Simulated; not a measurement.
**C₂H₄SSi: density, localisation and related maps**

Input file:

```
crystal:
  periodic: [false, false, false]
  atoms:
    - { symbol: C, position_ang: [0.10834, 1.73741, -1.61898] }
    - { symbol: C, position_ang: [0.19693, 0.94977, -0.71514] }
    - { symbol: Si, position_ang: [0.30066, -0.26784, 0.66117] }
    - { symbol: S, position_ang: [-1.19832, -1.75482, 0.19827] }
    - { symbol: H, position_ang: [0.02845, 2.41793, -2.41745] }
    - { symbol: H, position_ang: [1.02879, 1.16589, -0.04476] }
    - { symbol: H, position_ang: [1.60058, -0.931, 0.68445] }
    - { symbol: H, position_ang: [-0.97871, -2.49991, 1.27278] }
basis:
  gaussian: { orbitals: "6-31G" }
hamiltonian:
  xc: pbe0
  dispersion: d4
relax:
  f_tol: 0.02
  max_steps: 50
output:
  orbitals: {}
```

Command:

```sh
dft run input.yaml --threads 1 --pin off --max-ram 2048MiB --backend cpu --events-out ev --progress --plain --runs-dir out
```

The fields are those of the relaxed geometry.

These are results of an electronic-structure code, RKS PBE0-D4/6-31G, not measurements.

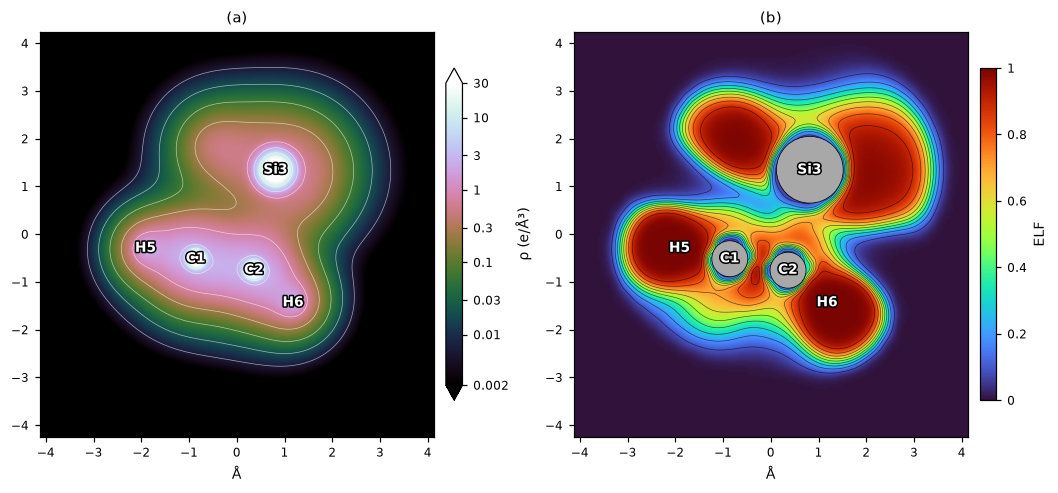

Figure 1. (a) total electron density; (b) electron localisation function on the plane of atoms C1, C2 and H6. Grey discs cover the atomic cores in the ELF map.

Q: What does the map show?

A: The plane passes through C, Si and H nuclei.
C–C (1.24 Å): ρ is about 2.5 e/Å³ halfway; the ELF peaks at about 0.90 between the atoms; a multiple bond.
C–H (1.07 Å): the density is about 2 e/Å³ at the midpoint; the ELF climbs to about 1 towards the hydrogen, as it does in any bond to H (an ordinary covalent bond to hydrogen).
The ELF also peaks beside Si3, away from the bonds: lone-pair regions.

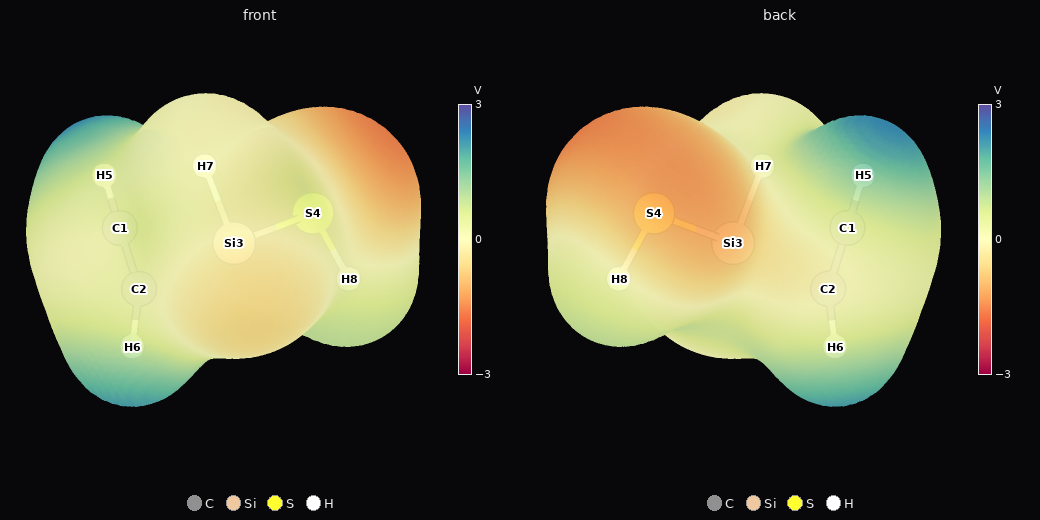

Figure 2. The electrostatic potential painted on the density surface at 0.002 e/bohr³, seen from the front and from behind; the colour scale runs from red (negative) to blue (positive).

Q: Which sites attract a positive test charge, and which a negative one?

A: A positive charge is drawn to the negative regions and a negative charge to the positive ones. The most negative region (about −1.5 V, or −35 kcal/mol for a unit charge) lies over S4, the most positive (about +2.3 V, or +53 kcal/mol for a unit charge) over H5.

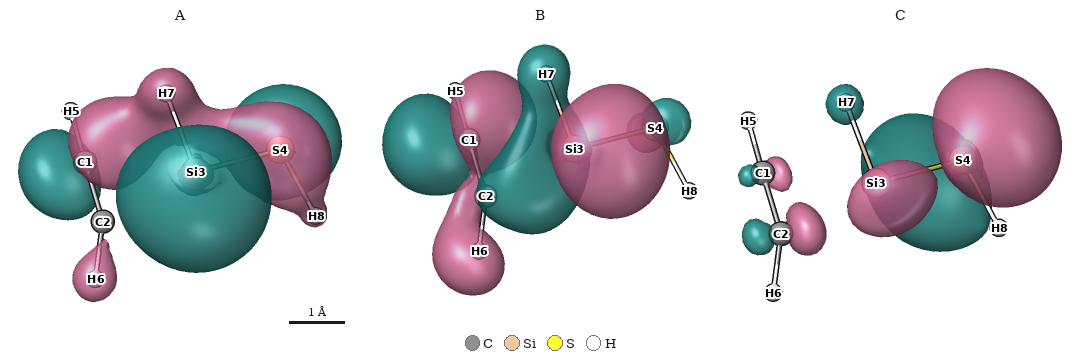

Figure 3. Three frontier orbitals at ±0.1 Å⁻³ᐟ² (teal and pink are the two phases), in no order.

Q: Order the three orbitals by energy and name them.

A: C is the HOMO−1 (−7.09 eV). Its weight (Hirshfeld) is mainly on S4 (about 80 %) and Si3 (about 10 %); largely a lone pair of S4. A is the HOMO (−6.33 eV). It lies mainly on Si3 (about 50 %), S4 (about 25 %) and C1 (about 15 %). B is the LUMO (−1.72 eV). By Hirshfeld shares it lies mainly on Si3 (about 35 %), C1 (about 35 %) and C2 (about 15 %).

Q: What is the HOMO–LUMO gap?

A: 4.61 eV between the orbital energies.

The PBE0-D4/6-31G relaxation behind this (8 atoms in its input) took 39 s (wall time) on one thread of Intel Xeon 6975P-C (Granite Rapids). The host was shared with other jobs. The program was a development build.
